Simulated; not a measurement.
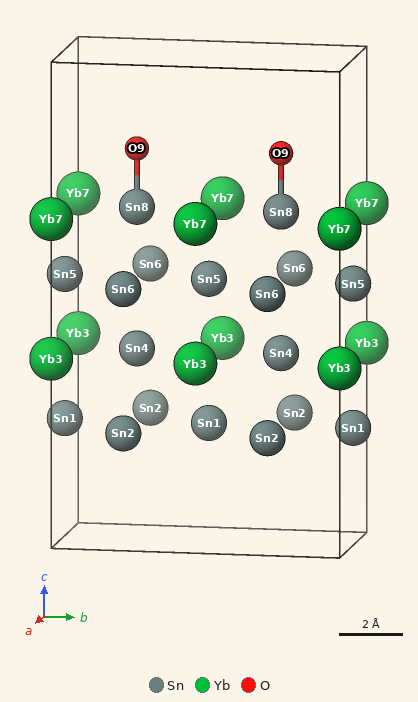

Figure 1. The structure as given in the input (ball-and-stick view of the 1 × 2 repeat of the cell, with the vacuum cut short, seen slightly off an axis; atoms are numbered from 1 in the order of the input).

Single-point calculation of Yb$_{2}$Sn$_{6}$O (part 1 of 2)

The run: single-point calculation of Yb$_{2}$Sn$_{6}$O (slab, 9 atoms in the cell). Method and program: DFT, PBE, plane waves, PAW, spin-polarised.

Some settings of this run were made unusual or wrong on purpose. Figures and captions count atoms from 1; the log counts them from 0 in places.

### Input file
```yaml
crystal:
  lattice:
    - [4.7241293701, 0.0, 0.0]
    - [0.0, 4.7241293701, 0.0]
    - [0.0, 0.0, 26.0861940552]
  atoms:
    - { symbol: Sn, position: [0.5, 0.0, 0.325842857] }
    - { symbol: Sn, position: [0.0, 0.5, 0.325842857] }
    - { symbol: Yb, position: [0.0, 0.0, 0.4163913165] }
    - { symbol: Sn, position: [0.5, 0.5, 0.4163913165] }
    - { symbol: Sn, position: [0.5, 0.0, 0.5066726364] }
    - { symbol: Sn, position: [0.0, 0.5, 0.5066726364] }
    - { symbol: Yb, position: [0.0, 0.0, 0.5915464755] }
    - { symbol: Sn, position: [0.5, 0.5, 0.5939176952] }
    - { symbol: O, position: [0.5, 0.5, 0.6671326636] }
basis:
  ecutwfc: 420
kpoints:
  mp_grid: { grid: [6, 6, 1] }
hamiltonian:
  xc: pbe
scf:
  occupations: { method: gaussian, width: 0.1 }
  max_iter: 80
output:
  forces: true
  eigenvalues: true
efield:
  axis: 3
  dipole_correction: true
  ramp_width: 0.04
magnetization:
  spin_polarized: true
  initial_magnetization: 40
```

Launch command:
```bash
dft run input.yaml --threads 4 --pin off --max-ram 10240MiB --backend cpu --events-out ev --progress --plain --runs-dir out
```

### Output
```
Warning: where an SCF of this run starts from atoms to list the orders of its open shells, Sn (sites 0, 1, 3, 4, 5, 7, from 0) starts with 2.00 μB on its 5p shell, in the place of the 4.44 μB that the deck gives it: its open shells can hold no more by Hund's first rule. To start from spheres of the given moment, type scf.initial_density.shell_occupations: []
Warning: where an SCF of this run starts from atoms to list the orders of its open shells, Yb (sites 2, 6, from 0) starts with 0.44 μB on its 4f shell and 0.44 μB on its 5d shell, in the place of the 4.44 μB that the deck gives it: its open shells can hold no more by Hund's first rule. To start from spheres of the given moment, type scf.initial_density.shell_occupations: []
Warning: where an SCF of this run starts from atoms to list the orders of its open shells, O (site 8, from 0) starts with 2.00 μB on its 2p shell, in the place of the 4.44 μB that the deck gives it: its open shells can hold no more by Hund's first rule. To start from spheres of the given moment, type scf.initial_density.shell_occupations: []
Engine: dft, aarch64-unknown-linux-gnu
Pseudopotentials: kind: paw
Pseudopotential: Sn, paw, valence charge 14, recommended cutoff 420 eV (normal), Sn.paw
Pseudopotential: Yb, paw, valence charge 24, recommended cutoff 420 eV (normal), Yb.paw
Pseudopotential: O, paw, valence charge 6, recommended cutoff 420 eV (normal), O.paw
Functional definition: PBE
  parameter kappa = 0.804
  parameter beta = 0.06672455060314922
  exchange = pbe_x(kappa = kappa, mu = beta*pi^2/3)
  correlation = pbe_c(beta = beta)
Crystal: 9 atoms, lattice volume = 582.176 Å³
Basis set: ecut = 420 eV, 11319 PW (Γ), exchange–correlation on 64×64×360 points (8 copies of the dense FFT grid, shifted against one another)
Bands: 107, of which v1, the nominal top of the filled ones, is band 69 counted from 1 (68 counted from 0)
Symmetry: 8 space group operations
k-points: 10 of 36
Non-local potential: Sn, projectors of the file, l = 0: 2, l = 1: 2, l = 2: 2, l = 3: 2
Non-local potential: Yb, projectors of the file, l = 0: 3, l = 1: 2, l = 2: 2, l = 3: 3
Non-local potential: O, projectors of the file, l = 0: 2, l = 1: 2, l = 2: 1
PAW form: soft (Blöchl's): semilocal exchange-correlation on the pseudo side does not see the compensation charge
PAW one-centre angular grid: Sn, 590 points (default); XC on 64 Gauss nodes
PAW one-centre angular grid: Yb, 590 points (default); XC on 64 Gauss nodes
PAW one-centre angular grid: O, 110 points (default); XC on 64 Gauss nodes
Initial density: superposition of atomic densities (neutral atoms: chi_scale 0, normalization atom)
Starting moments: Σ|m| = 40 μB on 9 of 9 sites
Initial wavefunctions: pseudopotential atomic-orbital guess
Functional: x = pbe(κ = 0.804, μ = 0.2195149727645171), c = pbe(β = 0.06672455060314922)
SCF iter   1: F=—  HF=-64128.917862 eV  |F-HF|=—  |Δ(HF+E_count)|=         —  Δρ=8.84e-2 (↑4.08e-2 ↓8.84e-2)  dr2=5.41e1  dr2_m=1.64e1  M=40.000 μB ∫|m|=40.051 μB  β_m=0.30  ethr=3.10e-3  p=0.000 e·Å  D=4.97e-7 V/Å  ΔV_dip=-0.00 eV  dr2_dipole=1.01e1  V_vac-E_F(+/−)=0.02/0.02 eV  ⟨swp⟩=12.7  Hψ=12052  notcnv=0  defer=2
Mixer restart at iter 1: flushing history
efield: sawtooth ramp at fractional position 0.9765 (placed from the atoms, in the widest stretch of the axis that holds none; the zero of the levels goes with the place), width 0.0400; the density the first Hamiltonian is built on has a dipole p = 0.000 e·Å; the dipole correction subtracts the counter field D = 4.97e-7 V/Å, which shifts the + side's vacuum level by -0.00 eV against the − side's; the planar-averaged density in the ramp window peaks in size at 6.5e-7 e/Å³
preconditioner: auto → LDOS  [metal: Δε(μ)=0.003 eV  Ē_g=n/a eV  σ=0.100 eV  W_gap=0.02  n_scr=104 (ndim 8)  ℏωp=8.4 eV  f_vac=0.559  D(μ)=55.31/eV (n_scr^D=678)]
spin=Collinear: LDOS preconditioning applied to the charge; magnetization (m = ρ↑ − ρ↓) channel mixes plain (no charge-response kernel on spin).
SCF iter   2: F=—  HF=-64296.742396 eV  |F-HF|=—  |Δ(HF+E_count)|=         —  Δρ=6.17e-2 (↑3.34e-2 ↓6.17e-2)  dr2=1.76e1  dr2_m=8.60e0  M=4.170 μB ∫|m|=4.422 μB  β_m=0.30  ethr=3.10e-3  p=0.012 e·Å  D=3.83e-3 V/Å  ΔV_dip=-0.10 eV  dr2_dipole=6.60e-1  V_vac-E_F(+/−)=5.52/5.62 eV  ⟨swp⟩=4.0  Hψ=5666  notcnv=0  defer=257
Mixer restart at iter 2: flushing history
density mixer auto → msr1: a metal under ldos (density of states about μ 2.61 of a free-electron gas's, 104 screened modes)
SCF iter   3: F=—  HF=-64296.126210 eV  |F-HF|=—  |Δ(HF+E_count)|=   6.16e-1  Δρ=3.19e-2 (↑2.44e-2 ↓3.19e-2)  dr2=2.99e0  dr2_m=4.03e0  M=3.661 μB ∫|m|=3.868 μB  β_m=0.35  ethr=3.10e-3  p=-0.047 e·Å  D=-1.45e-2 V/Å  ΔV_dip=0.38 eV  dr2_dipole=5.82e-2  V_vac-E_F(+/−)=5.42/5.04 eV  ⟨swp⟩=4.0  Hψ=5432  notcnv=0  defer=322
SCF iter   4: F=—  HF=-64299.611914 eV  |F-HF|=—  |Δ(HF+E_count)|=    3.49e0  Δρ=1.97e-2 (↑1.93e-2 ↓1.97e-2)  dr2=1.10e0  dr2_m=1.94e0  M=2.553 μB ∫|m|=2.701 μB  β_m=0.67  ethr=2.16e-3  p=-0.114 e·Å  D=-3.54e-2 V/Å  ΔV_dip=0.92 eV  dr2_dipole=3.63e-3  V_vac-E_F(+/−)=5.64/4.72 eV  ⟨swp⟩=2.9  Hψ=4119  notcnv=0  defer=325
SCF iter   5: F=—  HF=-64302.192630 eV  |F-HF|=—  |Δ(HF+E_count)|=    2.58e0  Δρ=6.71e-3 (↑4.66e-3 ↓6.71e-3)  dr2=8.34e-2  dr2_m=1.54e-1  M=0.387 μB ∫|m|=0.465 μB  β_m=0.79  ethr=7.97e-4  p=-0.255 e·Å  D=-7.92e-2 V/Å  ΔV_dip=2.07 eV  dr2_dipole=8.92e-4  V_vac-E_F(+/−)=6.38/4.32 eV  ⟨swp⟩=3.1  Hψ=4598  notcnv=0  defer=332
SCF iter   6: F=—  HF=-64302.360725 eV  |F-HF|=—  |Δ(HF+E_count)|=   1.68e-1  Δρ=2.24e-3 (↑1.60e-3 ↓2.24e-3)  dr2=8.15e-2  dr2_m=2.05e-3  M=0.060 μB ∫|m|=0.110 μB  β_m=0.71  ethr=6.04e-5  p=-0.260 e·Å  D=-8.07e-2 V/Å  ΔV_dip=2.11 eV  dr2_dipole=8.04e-5  V_vac-E_F(+/−)=6.34/4.23 eV  ⟨swp⟩=3.0  Hψ=4842  notcnv=0  defer=332
SCF iter   7: F=—  HF=-64302.345440 eV  |F-HF|=—  |Δ(HF+E_count)|=   1.53e-2  Δρ=1.04e-3 (↑1.03e-3 ↓1.04e-3)  dr2=2.00e-2  dr2_m=1.05e-3  M=0.042 μB ∫|m|=0.072 μB  β_m=0.60  ethr=5.90e-5  p=-0.259 e·Å  D=-8.05e-2 V/Å  ΔV_dip=2.10 eV  dr2_dipole=1.82e-3  V_vac-E_F(+/−)=6.35/4.25 eV  ⟨swp⟩=2.6  Hψ=4241  notcnv=0  defer=340
SCF iter   8: F=—  HF=-64302.339322 eV  |F-HF|=—  |Δ(HF+E_count)|=   6.12e-3  Δρ=5.08e-4 (↑3.15e-4 ↓5.08e-4)  dr2=2.31e-3  dr2_m=6.48e-4  M=0.029 μB ∫|m|=0.049 μB  β_m=0.55  ethr=1.45e-5  p=-0.257 e·Å  D=-7.99e-2 V/Å  ΔV_dip=2.08 eV  dr2_dipole=3.82e-4  V_vac-E_F(+/−)=6.34/4.25 eV  ⟨swp⟩=2.0  Hψ=3532  notcnv=0  defer=340
SCF iter   9: F=—  HF=-64302.339580 eV  |F-HF|=—  |Δ(HF+E_count)|=   2.58e-4  Δρ=2.61e-4 (↑2.21e-4 ↓2.61e-4)  dr2=3.30e-4  dr2_m=2.71e-4  M=0.020 μB ∫|m|=0.033 μB  β_m=0.53  ethr=1.67e-6  p=-0.256 e·Å  D=-7.95e-2 V/Å  ΔV_dip=2.07 eV  dr2_dipole=6.67e-5  V_vac-E_F(+/−)=6.33/4.25 eV  ⟨swp⟩=2.0  Hψ=3679  notcnv=0  defer=338
SCF iter  10: F=—  HF=-64302.339974 eV  |F-HF|=—  |Δ(HF+E_count)|=   3.94e-4  Δρ=9.08e-5 (↑7.47e-5 ↓9.08e-5)  dr2=7.76e-5  dr2_m=2.30e-5  M=0.009 μB ∫|m|=0.014 μB  β_m=0.48  ethr=2.39e-7  p=-0.255 e·Å  D=-7.93e-2 V/Å  ΔV_dip=2.07 eV  dr2_dipole=1.22e-6  V_vac-E_F(+/−)=6.33/4.26 eV  ⟨swp⟩=2.0  Hψ=3675  notcnv=0  defer=338
SCF iter  11: F=—  HF=-64302.340025 eV  |F-HF|=—  |Δ(HF+E_count)|=   5.15e-5  Δρ=3.38e-5 (↑3.38e-5 ↓2.35e-5)  dr2=1.12e-5  dr2_m=2.33e-6  M=0.003 μB ∫|m|=0.006 μB  β_m=0.56  ethr=5.62e-8  p=-0.255 e·Å  D=-7.92e-2 V/Å  ΔV_dip=2.07 eV  dr2_dipole=9.28e-8  V_vac-E_F(+/−)=6.32/4.26 eV  ⟨swp⟩=2.0  Hψ=3492  notcnv=0  defer=338
SCF iter  12: F=—  HF=-64302.340056 eV  |F-HF|=—  |Δ(HF+E_count)|=   3.11e-5  Δρ=1.16e-5 (↑1.16e-5 ↓8.49e-6)  dr2=1.24e-6  dr2_m=2.96e-7  M=0.001 μB ∫|m|=0.002 μB  β_m=0.56  ethr=8.09e-9  p=-0.255 e·Å  D=-7.92e-2 V/Å  ΔV_dip=2.07 eV  dr2_dipole=4.89e-8  V_vac-E_F(+/−)=6.33/4.26 eV  ⟨swp⟩=2.0  Hψ=3527  notcnv=0  defer=338
SCF iter  13: F=—  HF=-64302.340061 eV  |F-HF|=—  |Δ(HF+E_count)|=   4.94e-6  Δρ=4.16e-6 (↑4.16e-6 ↓3.14e-6)  dr2=1.76e-7  dr2_m=4.09e-8  M=0.000 μB ∫|m|=0.001 μB  β_m=0.63  ethr=9.02e-10  p=-0.255 e·Å  D=-7.92e-2 V/Å  ΔV_dip=2.07 eV  dr2_dipole=4.02e-8  V_vac-E_F(+/−)=6.33/4.26 eV  ⟨swp⟩=2.0  Hψ=3509  notcnv=0  defer=338
SCF iter  14: F=—  HF=-64302.340062 eV  |F-HF|=—  |Δ(HF+E_count)|=   9.42e-7  Δρ=1.53e-6 (↑1.53e-6 ↓1.45e-6)  dr2=3.59e-8  dr2_m=5.40e-9  M=0.000 μB ∫|m|=0.000 μB  β_m=0.62  ethr=1.28e-10  p=-0.255 e·Å  D=-7.91e-2 V/Å  ΔV_dip=2.06 eV  dr2_dipole=1.85e-9  V_vac-E_F(+/−)=6.33/4.26 eV  ⟨swp⟩=2.0  Hψ=3519  notcnv=0  defer=338
iter 15 did not close the SCF: its close was put off for a magnetic moment that had not settled (scf_convergence_deferred on its scf_iter line)
SCF iter  15: F=-64302.340062 eV  HF=-64302.340062 eV  |F-HF|=2.55e-8  |Δ(HF+E_count)|=   3.86e-8  Δρ=1.28e-6 (↑1.28e-6 ↓1.09e-6)  dr2=3.12e-8  dr2_m=9.64e-10  M=0.000 μB ∫|m|=0.000 μB  β_m=0.57  ethr=2.60e-11  p=-0.255 e·Å  D=-7.91e-2 V/Å  ΔV_dip=2.06 eV  dr2_dipole=5.05e-10  V_vac-E_F(+/−)=6.33/4.26 eV  ⟨swp⟩=16.5  Hψ=13161  notcnv=0
iter 16 did not close the SCF: its close was put off for a magnetic moment that had not settled (scf_convergence_deferred on its scf_iter line)
SCF iter  16: F=-64302.340062 eV  HF=-64302.340062 eV  |F-HF|=7.42e-10  |Δ(HF+E_count)|=   9.71e-9  Δρ=1.48e-6 (↑1.48e-6 ↓1.47e-6)  dr2=5.41e-8  dr2_m=2.65e-10  M=0.000 μB ∫|m|=0.000 μB  β_m=0.68  ethr=2.26e-11  p=-0.255 e·Å  D=-7.91e-2 V/Å  ΔV_dip=2.06 eV  dr2_dipole=3.79e-10  V_vac-E_F(+/−)=6.33/4.26 eV  ⟨swp⟩=4.8  Hψ=7922  notcnv=0
SCF iter  17: F=-64302.340062 eV  HF=-64302.340062 eV  |F-HF|=9.17e-10  |Δ(HF+E_count)|=   6.17e-8  Δρ=1.75e-7 (↑1.75e-7 ↓1.24e-7)  dr2=6.98e-10  dr2_m=2.23e-11  M=0.000 μB ∫|m|=0.000 μB  ethr=2.26e-11  p=-0.255 e·Å  D=-7.91e-2 V/Å  ΔV_dip=2.06 eV  dr2_dipole=1.23e-10  V_vac-E_F(+/−)=6.33/4.26 eV  ⟨swp⟩=5.9  Hψ=7687  notcnv=0
SCF 1 converged in 17 iterations: F = -64302.340062 eV  dr2 = 6.98e-10
  greatest PAW one-centre occupation: 0.996 electrons in one spin orbital (limit 2), on the Yb atom at site 2 (counted from 0), in its partial waves of l = 0
```

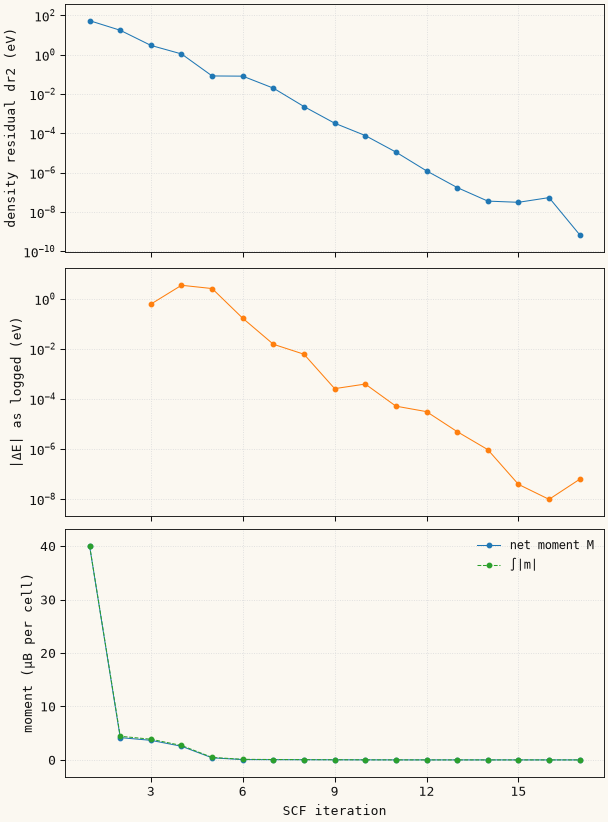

Figure 2. Convergence of the self-consistent field: density residual dr2, size of the energy change and magnetic moment against the SCF iteration. The residual falls almost steadily, with no more than small rises. The net moment goes from 40.0 to 0.0 μB per cell, and ∫|m| falls to zero.

Timing: the run behind this (9 atoms in its input) took 60 s (wall time) on 4 threads of Arm Neoverse V2, with a peak memory of 1.9 GiB. The host was shared, and the program was a development build.
